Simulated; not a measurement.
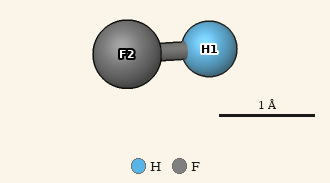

The structure as given in the input (ball-and-stick view, seen at a tilt; atoms are numbered from 1 in the order of the input).

HF: geometry relaxation

The run: geometry relaxation of HF. Method and program: RHF-MP2, frozen core/def2-SVPD.

Figures and captions count atoms from 1; the log counts them from 0 in places.

The input
```yaml
crystal:
  periodic: [false, false, false]
  atoms:
    - { symbol: H, position_ang: [0.0, 0.0, 0.038757] }
    - { symbol: F, position_ang: [0.0, 0.0, 0.971243] }
basis:
  gaussian: { orbitals: def2-SVPD }
hamiltonian:
  xc: hf
output:
  forces: true
correlation:
  method: mp2
relax:
  f_tol: 0.003
  max_steps: 120
```

Command:
```bash
dft run input.yaml --threads 1 --pin off --max-ram 2560MiB --backend cpu --events-out ev --progress --plain --runs-dir out
```

The program's output
```
The last accepted step is kept in [file] (removed where the run ends without a failure and the disk answers)
Engine: dft, aarch64-unknown-linux-gnu
Functional definition: HF
  exchange = exact_x
  correlation = 0
these checks for a lower state are left out or cut short: cluster_reference
312 factors; integrals over basis functions are off by at most 3.5e-4 eV
mean field evaluation 1: about -2718.6826 eV, gradient 2.4e1 eV
mean field evaluation 2: about -2718.6825 eV, gradient 2.4e1 eV
mean field evaluation 4: about -2719.6194 eV, gradient 1.2e0 eV
mean field evaluation 8: about -2719.6240 eV, gradient 1.3e-3 eV
mean field -2719.62395698 eV, -99.9443369917 hartree, gradient 4.1e-7 eV, S^2 0.000000; 0 other end points of the search recorded, 0 dependent functions left out
1 core orbitals not correlated: weight in the atoms' cores, before any rotation towards them, 1.000 or more for the frozen orbitals, at most 0.000 for the correlated occupied ones
reference -2719.62395698 eV, -99.9443369917 hartree; 4, 4 occupied and 26, 26 virtual orbitals, 312 factors
second order -5.81808602 eV of doubles, -0.00000000 eV of singles
the calculation of the forces begins
relax step   1: F+E_penalty+E_count = -2725.44204300 eV  Δ(F+E_penalty+E_count) = +0.000e0 eV  max|allowed force component| = 5.320e-1 eV/Å  Δτ_max = 0.0000 Å  (37 SCF iters, accepted)
these checks for a lower state are left out or cut short: starts, cluster_reference, orbital_swaps, neighbouring_geometries, increment
312 factors; integrals over basis functions are off by at most 3.4e-4 eV
mean field evaluation 16: about -2719.6373 eV, gradient 3.3e-3 eV
mean field -2719.63731154 eV, -99.9448277628 hartree, gradient 9.6e-7 eV, S^2 0.000000; 0 other end points of the search recorded, 0 dependent functions left out
1 core orbitals not correlated: weight in the atoms' cores, before any rotation towards them, 1.000 or more for the frozen orbitals, at most 0.000 for the correlated occupied ones
reference -2719.63731154 eV, -99.9448277628 hartree; 4, 4 occupied and 26, 26 virtual orbitals, 312 factors
second order -5.80709890 eV of doubles, -0.00000000 eV of singles
the calculation of the forces begins
relax step   2: F+E_penalty+E_count = -2725.44441044 eV  Δ(F+E_penalty+E_count) = -2.367e-3 eV  max|allowed force component| = 1.161e-1 eV/Å  Δτ_max = 0.0036 Å  (30 SCF iters, accepted)
these checks for a lower state are left out or cut short: starts, cluster_reference, orbital_swaps, neighbouring_geometries, increment
312 factors; integrals over basis functions are off by at most 3.4e-4 eV
mean field -2719.64046815 eV, -99.9449437659 hartree, gradient 1.0e-6 eV, S^2 0.000000; 0 other end points of the search recorded, 0 dependent functions left out
1 core orbitals not correlated: weight in the atoms' cores, before any rotation towards them, 1.000 or more for the frozen orbitals, at most 0.000 for the correlated occupied ones
reference -2719.64046815 eV, -99.9449437659 hartree; 4, 4 occupied and 26, 26 virtual orbitals, 312 factors
second order -5.80405638 eV of doubles, -0.00000000 eV of singles
the calculation of the forces begins
relax step   3: F+E_penalty+E_count = -2725.44452453 eV  Δ(F+E_penalty+E_count) = -1.141e-4 eV  max|allowed force component| = 2.917e-3 eV/Å  Δτ_max = 0.0010 Å  (30 SCF iters, accepted)
these checks for a lower state are left out or cut short: cluster_reference
312 factors; integrals over basis functions are off by at most 3.4e-4 eV
mean field evaluation 32: about -2718.7102 eV, gradient 2.4e1 eV
```

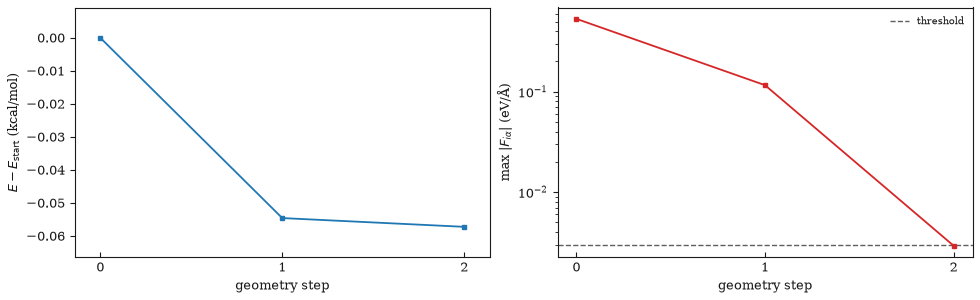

Progress of the relaxation, step by step (the first geometry is step 0 here and step 1 in the log). The largest moves after the best rigid fit, 0.005 Å, are those of H1 and F2. Largest moves by element: H 0.005 Å, F 0.005 Å. Distances before and after: H1–F2 0.932 → 0.923 Å. After 2 geometry steps the energy has fallen by 0.06 kcal/mol. Largest force component: 0.53 eV/Å at the start, 0.0029 eV/Å at the end. (Atoms are counted from 1 in the order of the input.)

```
mean field -2719.64046815 eV, -99.9449437659 hartree, gradient 1.0e-6 eV, S^2 0.000000; 1 other end points of the search recorded, 0 dependent functions left out
1 core orbitals not correlated: weight in the atoms' cores, before any rotation towards them, 1.000 or more for the frozen orbitals, at most 0.000 for the correlated occupied ones
reference -2719.64046815 eV, -99.9449437659 hartree; 4, 4 occupied and 26, 26 virtual orbitals, 312 factors
second order -5.80405638 eV of doubles, -0.00000000 eV of singles
the calculation of the forces begins
Total energy: -2725.44452453 eV, -100.1582389039 hartree
Atom 0 at     0.000000     0.000000     0.043393 Å, force    -0.000000     0.000000    -0.002917 eV/Å
Atom 1 at    -0.000000    -0.000000     0.966607 Å, force     0.000000    -0.000000     0.002917 eV/Å
Dipole moment:    -0.000000     0.000000    -0.382910 e Å
Checks for a lower state left out: cluster_reference
```

Trajectory as extended XYZ (Å, eV, eV/Å), 3 frames, from step=1 to step=3
```
2
Properties=species:S:1:pos:R:3:forces:R:3 step=1 energy=-2725.44204
H     0.0000    0.0000    0.0388    0.0000   0.0000   0.5320
F     0.0000    0.0000    0.9712    0.0000   0.0000  -0.5320
2
Properties=species:S:1:pos:R:3:forces:R:3 step=2 energy=-2725.44441
H     0.0000    0.0000    0.0424    0.0000   0.0000   0.1161
F     0.0000    0.0000    0.9676    0.0000   0.0000  -0.1161
2
Properties=species:S:1:pos:R:3:forces:R:3 step=3 energy=-2725.44452
H     0.0000    0.0000    0.0434    0.0000   0.0000  -0.0029
F     0.0000    0.0000    0.9666    0.0000   0.0000   0.0029
```

Summary

| quantity | value |
| --- | --- |
| outcome | converged |
| total energy | −2725.4445 eV |
| mean-field energy | −2719.6405 eV |
| largest force (length of the vector) at the end | 0.003 eV/Å |
| hardware | 1 thread of Arm Neoverse V2, 112 GiB of memory available, shared host |
| wall time | 0.52 s |
| peak memory | 0.078 GiB |
